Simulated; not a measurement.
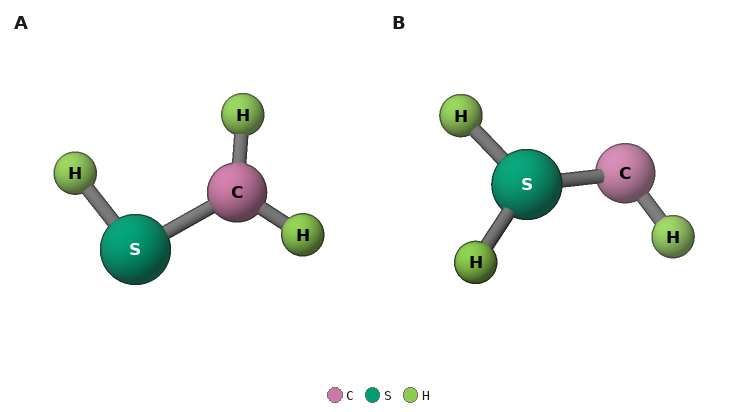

2 stationary structures of one formula. State: charge +1, singlet. Geometries: PBE0-D4/def2-TZVP. Electronic energies: r2SCAN-D4/def2-TZVPP, without zero-point energy. No frequency run is at hand to confirm each as a minimum.

Which structure is the most stable?

Answer. A is lowest (Cs); B lies 334.9 kJ/mol above it.

Give E(B) − E(A) in kJ/mol at these levels too: B3LYP-D4/def2-TZVPP; PBE-D4/def2-TZVPP; PBE0-D4/def2-TZVPP; r2SCAN-D4/def2-TZVPP; ωB97M-V/def2-TZVPP; RHF-CCSD(T) (frozen core)/def2-TZVPP; PBE0-D4/def2-TZVP.

| level | E(B) − E(A) (kJ/mol) |
| --- | --- |
| B3LYP-D4/def2-TZVPP | +342.2 |
| PBE-D4/def2-TZVPP | +331.5 |
| PBE0-D4/def2-TZVPP | +341.0 |
| r2SCAN-D4/def2-TZVPP | +334.9 |
| ωB97M-V/def2-TZVPP | +346.3 |
| RHF-CCSD(T) (frozen core)/def2-TZVPP | +348.6 |
| PBE0-D4/def2-TZVP | +341.5 |

Cost: 14 timed runs behind this (inputs of 5 atoms) needed 0.71 to 17 s of wall time each (median 1.8 s), on 2 threads of Arm Neoverse V1. The hosts were shared, so the times are rough. The program was a development build.
